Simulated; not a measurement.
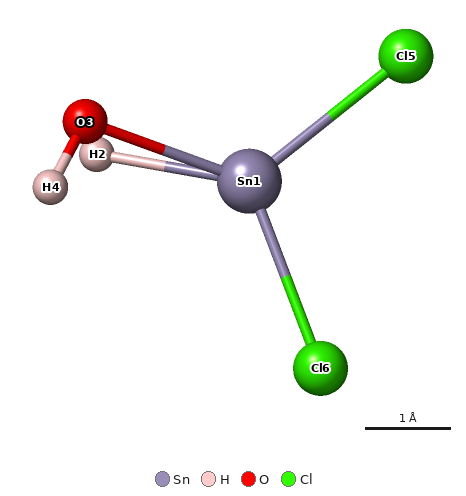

The starting structure (ball-and-stick view, seen at a tilt; atoms are numbered from 1 in the order of the input). Sticks mark near contacts. Bond lengths as drawn: Cl–Sn 2.41 Å, H–O 1.01 Å, H–Sn 1.94 Å and O–Sn 2.16 Å.

## Geometry relaxation, with input and output: SnH₂Cl₂O

SnH₂Cl₂O, computed with RHF/def2-SVP.

The input holds or restrains some coordinates. It belongs to a series of runs on one base structure; here: pulled along the bonds that form and break, towards end A. Figures and captions count atoms from 1; the log counts them from 0 in places.

Input file
```yaml
crystal:
  periodic: [false, false, false]
  atoms:
    - { symbol: Sn, position_ang: [0.0, 0.0, 0.0] }
    - { symbol: H, position_ang: [1.0906, 0.0, 1.6043] }
    - { symbol: O, position_ang: [2.0665, 0.0, 0.6288] }
    - { symbol: H, position_ang: [2.3829, -0.9521, 0.5121] }
    - { symbol: Cl, position_ang: [-1.1351, 1.9666, -0.8025] }
    - { symbol: Cl, position_ang: [-1.1351, -1.9666, -0.8025] }
basis:
  gaussian: { orbitals: def2-SVP }
hamiltonian:
  xc: hf
relax:
  f_tol: 0.15
  max_steps: 25
  restrain:
    - { distance: [1, 2], at: 2.21, k: 30.0 }
    - { distance: [0, 1], at: 1.74, k: 30.0 }
    - { distance: [0, 2], at: 1.96, k: 30.0 }
```

Hardware: 1 thread of Arm Neoverse V2, 24 GiB of memory available, shared host.

Launched with:
```bash
dft run input.yaml --threads 1 --pin off --max-ram 2048MiB --backend cpu --events-out ev --progress --plain --runs-dir out
```

Output
```
The last accepted step is kept in [file] (removed where the run ends without a failure and the disk answers)
Engine: dft, aarch64-unknown-linux-gnu
Functional definition: HF
  exchange = exact_x
  correlation = 0
960 factors; integrals over basis functions are off by at most 3.4e-4 eV
mean field evaluation 1: about -32867.8775 eV, gradient 3.5e1 eV
mean field evaluation 2: about -32867.8832 eV, gradient 3.5e1 eV
mean field evaluation 4: about -32870.8554 eV, gradient 3.3e0 eV
mean field evaluation 8: about -32870.9037 eV, gradient 1.9e-1 eV
mean field evaluation 16: about -32843.8534 eV, gradient 1.6e1 eV
mean field -32870.90468084 eV, -1207.9834663213 hartree, gradient 2.7e-5 eV, S^2 0.000000; 0 other end points of the search recorded, 0 dependent functions left out
the calculation of the forces begins
reference -32870.90468084 eV, -1207.9834663213 hartree; 33, 33 occupied and 53, 53 virtual orbitals, 960 factors
relax step   1: F+E_penalty+E_count = -32870.90468084 eV  Δ(F+E_penalty+E_count) = +0.000e0 eV  max|allowed force component| = 2.657e0 eV/Å  E_restraint = 11.53693543 eV  max|allowed force component, restraints' pulls added| = 1.930e1 eV/Å  Δτ_max = 0.0000 Å  (38 SCF iters, accepted)
  distance H 1 - O 2 = 1.3798 Å
  distance Sn 0 - H 1 = 1.9399 Å
  distance Sn 0 - O 2 = 2.1600 Å
these checks for a lower state are left out or cut short: starts, cluster_reference, orbital_swaps, neighbouring_geometries, increment
960 factors; integrals over basis functions are off by at most 3.7e-4 eV
mean field -32871.45408082 eV, -1208.0036563985 hartree, gradient 1.6e-5 eV, S^2 0.000000; 0 other end points of the search recorded, 0 dependent functions left out
the calculation of the forces begins
reference -32871.45408082 eV, -1208.0036563985 hartree; 33, 33 occupied and 53, 53 virtual orbitals, 960 factors
relax step   2: F+E_penalty+E_count = -32871.45408082 eV  Δ(F+E_penalty+E_count) = -5.494e-1 eV  max|allowed force component| = 2.402e0 eV/Å  E_restraint = 3.83199517 eV  max|allowed force component, restraints' pulls added| = 1.340e1 eV/Å  Δτ_max = 0.1905 Å  (36 SCF iters, accepted)
  distance H 1 - O 2 = 1.7351 Å
  distance Sn 0 - H 1 = 1.8130 Å
  distance Sn 0 - O 2 = 2.1169 Å
these checks for a lower state are left out or cut short: starts, cluster_reference, orbital_swaps, neighbouring_geometries, increment
960 factors; integrals over basis functions are off by at most 3.9e-4 eV
mean field evaluation 32: about -32872.5078 eV, gradient 1.2e-5 eV
mean field -32872.50776713 eV, -1208.0423786559 hartree, gradient 1.2e-5 eV, S^2 0.000000; 0 other end points of the search recorded, 0 dependent functions left out
the calculation of the forces begins
reference -32872.50776713 eV, -1208.0423786559 hartree; 33, 33 occupied and 53, 53 virtual orbitals, 960 factors
relax step   3: F+E_penalty+E_count = -32872.50776713 eV  Δ(F+E_penalty+E_count) = -1.054e0 eV  max|allowed force component| = 2.378e0 eV/Å  E_restraint = 0.48137424 eV  max|allowed force component, restraints' pulls added| = 5.755e0 eV/Å  Δτ_max = 0.1949 Å  (34 SCF iters, accepted)
  distance H 1 - O 2 = 2.0583 Å
  distance Sn 0 - H 1 = 1.7631 Å
  distance Sn 0 - O 2 = 2.0524 Å
these checks for a lower state are left out or cut short: starts, cluster_reference, orbital_swaps, neighbouring_geometries, increment
960 factors; integrals over basis functions are off by at most 3.4e-4 eV
mean field -32873.60275779 eV, -1208.0826188204 hartree, gradient 1.2e-5 eV, S^2 0.000000; 0 other end points of the search recorded, 0 dependent functions left out
the calculation of the forces begins
reference -32873.60275779 eV, -1208.0826188204 hartree; 33, 33 occupied and 53, 53 virtual orbitals, 960 factors
relax step   4: F+E_penalty+E_count = -32873.60275779 eV  Δ(F+E_penalty+E_count) = -1.095e0 eV  max|allowed force component| = 1.725e0 eV/Å  E_restraint = 0.09367926 eV  max|allowed force component, restraints' pulls added| = 1.185e0 eV/Å  Δτ_max = 0.1948 Å  (33 SCF iters, accepted)
  distance H 1 - O 2 = 2.2832 Å
  distance Sn 0 - H 1 = 1.7111 Å
  distance Sn 0 - O 2 = 1.9668 Å
these checks for a lower state are left out or cut short: starts, cluster_reference, orbital_swaps, neighbouring_geometries, increment
960 factors; integrals over basis functions are off by at most 3.2e-4 eV
mean field -32873.68705777 eV, -1208.0857167875 hartree, gradient 2.8e-5 eV, S^2 0.000000; 0 other end points of the search recorded, 0 dependent functions left out
the calculation of the forces begins
reference -32873.68705777 eV, -1208.0857167875 hartree; 33, 33 occupied and 53, 53 virtual orbitals, 960 factors
relax step   5: F+E_penalty+E_count = -32873.68705777 eV  Δ(F+E_penalty+E_count) = -8.430e-2 eV  max|allowed force component| = 1.722e0 eV/Å  E_restraint = 0.11132553 eV  max|allowed force component, restraints' pulls added| = 3.555e-1 eV/Å  Δτ_max = 0.1399 Å  (26 SCF iters, accepted)
  distance H 1 - O 2 = 2.2850 Å
  distance Sn 0 - H 1 = 1.6997 Å
  distance Sn 0 - O 2 = 1.9470 Å
these checks for a lower state are left out or cut short: starts, cluster_reference, orbital_swaps, neighbouring_geometries, increment
960 factors; integrals over basis functions are off by at most 3.2e-4 eV
mean field -32873.69323023 eV, -1208.0859436215 hartree, gradient 1.3e-5 eV, S^2 0.000000; 0 other end points of the search recorded, 0 dependent functions left out
the calculation of the forces begins
reference -32873.69323023 eV, -1208.0859436215 hartree; 33, 33 occupied and 53, 53 virtual orbitals, 960 factors
relax step   6: F+E_penalty+E_count = -32873.69323023 eV  Δ(F+E_penalty+E_count) = -6.172e-3 eV  max|allowed force component| = 1.726e0 eV/Å  E_restraint = 0.10811976 eV  max|allowed force component, restraints' pulls added| = 1.238e-1 eV/Å  Δτ_max = 0.0353 Å  (28 SCF iters, accepted)
  distance H 1 - O 2 = 2.2829 Å
  distance Sn 0 - H 1 = 1.6996 Å
  distance Sn 0 - O 2 = 1.9437 Å
960 factors; integrals over basis functions are off by at most 3.2e-4 eV
mean field evaluation 64: about -32873.6932 eV, gradient 5.9e-4 eV
```

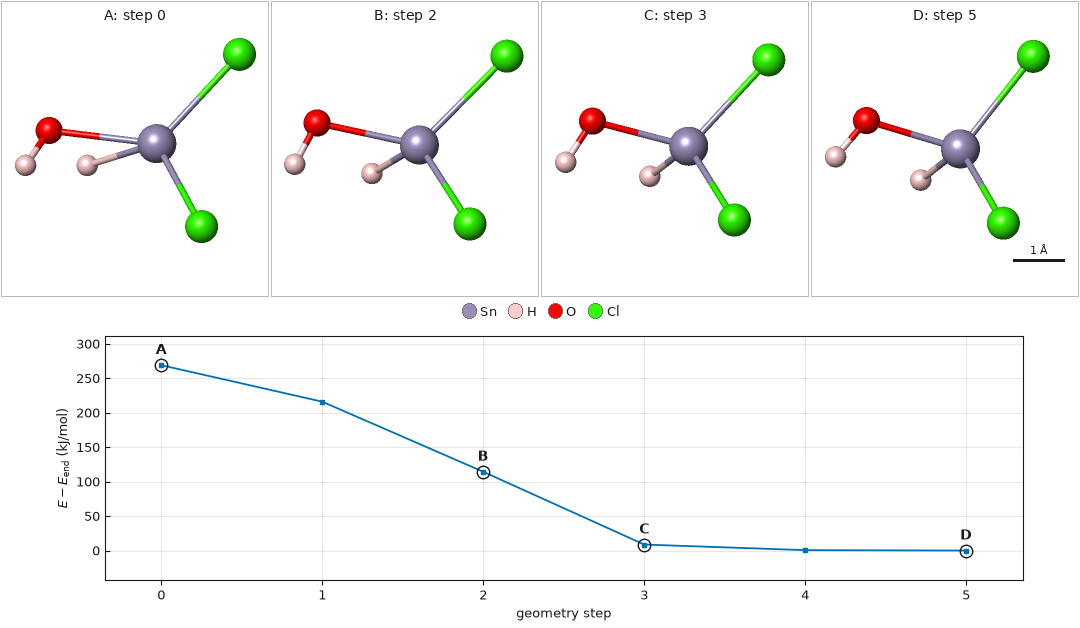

Frames of the restrained relaxation (ball-and-stick view, seen at a tilt) above the curves, on which the letters mark them (the first geometry is step 0 here and step 1 in the log).

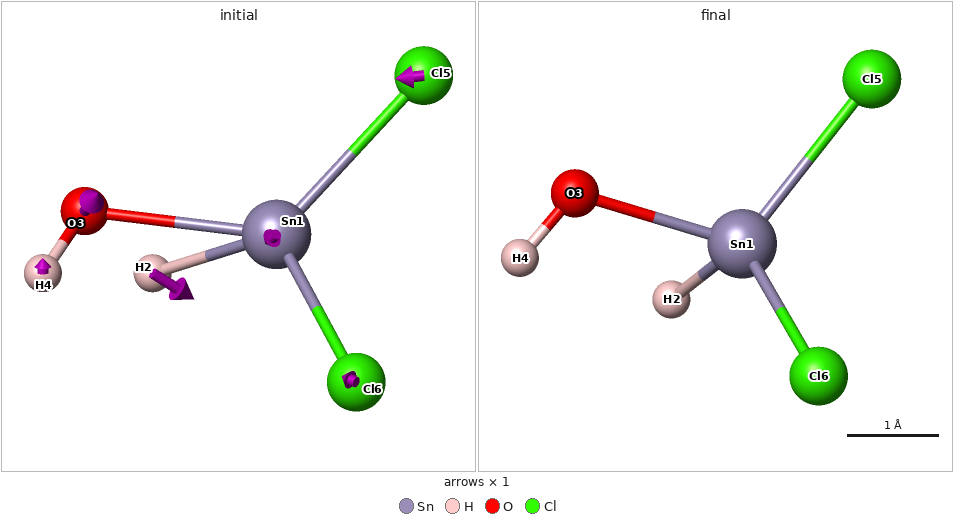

Before (left) and after (right) the restrained relaxation, at one scale (ball-and-stick view, seen at a tilt). The pink arrows give the displacements, at true length. H2 moves most after the best rigid fit: 0.60 Å. By element the largest moves are H 0.60 Å, O 0.53 Å, Cl 0.32 Å, Sn 0.24 Å. Among the contacts that change: Sn1–H2 1.940 → 1.700 Å, Sn1–O3 2.160 → 1.944 Å, Sn1–Cl5 2.408 → 2.312 Å, Sn1–Cl6 2.408 → 2.325 Å. Among the angles that change: H2–Sn1–O3 38.9° → 77.3°, O3–Sn1–Cl5 123.2° → 111.6°, Sn1–O3–H4 105.4° → 114.5°. The energy falls by 269.1 kJ/mol in 5 geometry steps. The largest force component goes from 2.7 to 1.7 eV/Å. (Atoms are counted from 1 in the order of the input.)

```
mean field -32873.69323023 eV, -1208.0859436215 hartree, gradient 1.3e-5 eV, S^2 0.000000; 1 other end points of the search recorded, 0 dependent functions left out
the calculation of the forces begins
reference -32873.69323023 eV, -1208.0859436215 hartree; 33, 33 occupied and 53, 53 virtual orbitals, 960 factors
Total energy: -32873.69323023 eV, -1208.0859436215 hartree
Atom 0 at     0.078072    -0.026867     0.223425 Å, force     0.801581     0.021707     1.020928 eV/Å
Atom 1 at     0.547150    -0.038276     1.856996 Å, force    -1.726301     0.015458     0.582709 eV/Å
Atom 2 at     2.018552    -0.030194     0.111582 Å, force     0.842764    -0.115235    -1.544910 eV/Å
Atom 3 at     2.427947    -0.829775     0.411137 Å, force     0.077897     0.074487    -0.070973 eV/Å
Atom 4 at    -0.829097     1.857146    -0.763637 Å, force     0.001595    -0.014857     0.004554 eV/Å
Atom 5 at    -0.972824    -1.884135    -0.699303 Å, force     0.002464     0.018440     0.007691 eV/Å
Dipole moment:    -0.072781    -0.247866     0.374840 e Å
```

Trajectory as extended XYZ (Å, eV, eV/Å), 6 frames, from step=1 to step=6
```
6
Properties=species:S:1:pos:R:3:forces:R:3 step=1 energy=-32870.90468
Sn    0.0000    0.0000    0.0000   -2.6103   0.4305   1.4657
H     1.0906    0.0000    1.6043    1.6878  -0.1145  -1.7719
O     2.0665    0.0000    0.6288    0.5346  -2.6569   0.7417
H     2.3829   -0.9521    0.5121   -0.3248   2.4386   0.6285
Cl   -1.1351    1.9666   -0.8025    0.3557  -0.2848  -0.5138
Cl   -1.1351   -1.9666   -0.8025    0.3570   0.1870  -0.5502
6
Properties=species:S:1:pos:R:3:forces:R:3 step=2 energy=-32871.45408
Sn    0.0446    0.0092    0.1076    0.3284   0.0579   1.4646
H     0.9227    0.0032    1.6937   -2.4024   0.1422   0.1039
O     2.1334   -0.0119    0.4509    0.2264  -1.7942  -2.0107
H     2.4046   -0.9529    0.5141   -0.0876   1.5780  -0.2633
Cl   -1.1185    1.9507   -0.8133    0.9697  -1.2677   0.3395
Cl   -1.1170   -1.9504   -0.8128    0.9655   1.2837   0.3660
6
Properties=species:S:1:pos:R:3:forces:R:3 step=3 energy=-32872.50777
Sn    0.1235    0.0063    0.1459    0.4954   0.0764   0.8669
H     0.7547    0.0123    1.7921   -2.3785   0.0647   0.1239
O     2.1700   -0.0302    0.2981   -0.4333  -0.8124  -1.9932
H     2.4069   -0.9403    0.4997    0.1001   0.7040  -0.2336
Cl   -1.0927    1.9163   -0.7984    1.1429  -1.3947   0.6122
Cl   -1.0925   -1.9165   -0.7972    1.0733   1.3620   0.6238
6
Properties=species:S:1:pos:R:3:forces:R:3 step=4 energy=-32873.60276
Sn    0.1264   -0.0022    0.1875    0.9375   0.0566   1.2564
H     0.5850    0.0202    1.8359   -1.7254   0.0028   0.3991
O     2.0914   -0.0558    0.1217    0.6958  -1.2315  -1.1398
H     2.3984   -0.9065    0.4738   -0.2009   1.1846  -0.5128
Cl   -0.9577    1.8210   -0.7405    0.1964   0.0660  -0.0282
Cl   -0.9737   -1.8288   -0.7381    0.0966  -0.0785   0.0253
6
Properties=species:S:1:pos:R:3:forces:R:3 step=5 energy=-32873.68706
Sn    0.0779   -0.0172    0.2181    0.8029   0.0848   0.9041
H     0.5575   -0.0537    1.8483   -1.7219   0.0489   0.5989
O     2.0209   -0.0335    0.0934    0.6974  -0.0200  -1.5697
H     2.3993   -0.8311    0.4317    0.1637   0.0004  -0.0288
Cl   -0.8335    1.8812   -0.7632    0.0712  -0.2045   0.0935
Cl   -0.9523   -1.8978   -0.6881   -0.0134   0.0905   0.0019
6
Properties=species:S:1:pos:R:3:forces:R:3 step=6 energy=-32873.69323
Sn    0.0781   -0.0269    0.2234    0.8016   0.0217   1.0209
H     0.5472   -0.0383    1.8570   -1.7263   0.0155   0.5827
O     2.0186   -0.0302    0.1116    0.8428  -0.1152  -1.5449
H     2.4279   -0.8298    0.4111    0.0779   0.0745  -0.0710
Cl   -0.8291    1.8571   -0.7636    0.0016  -0.0149   0.0046
Cl   -0.9728   -1.8841   -0.6993    0.0025   0.0184   0.0077
```

Results in brief

| quantity | value |
| --- | --- |
| outcome | converged under the restraints of the input |
| total energy | −32873.6932 eV |
| mean-field energy | −32873.6932 eV |
| largest force (length of the vector) at the end, held atoms and coordinates included | 1.822 eV/Å |
| wall time | 13 s |
| peak memory | 0.18 GiB |
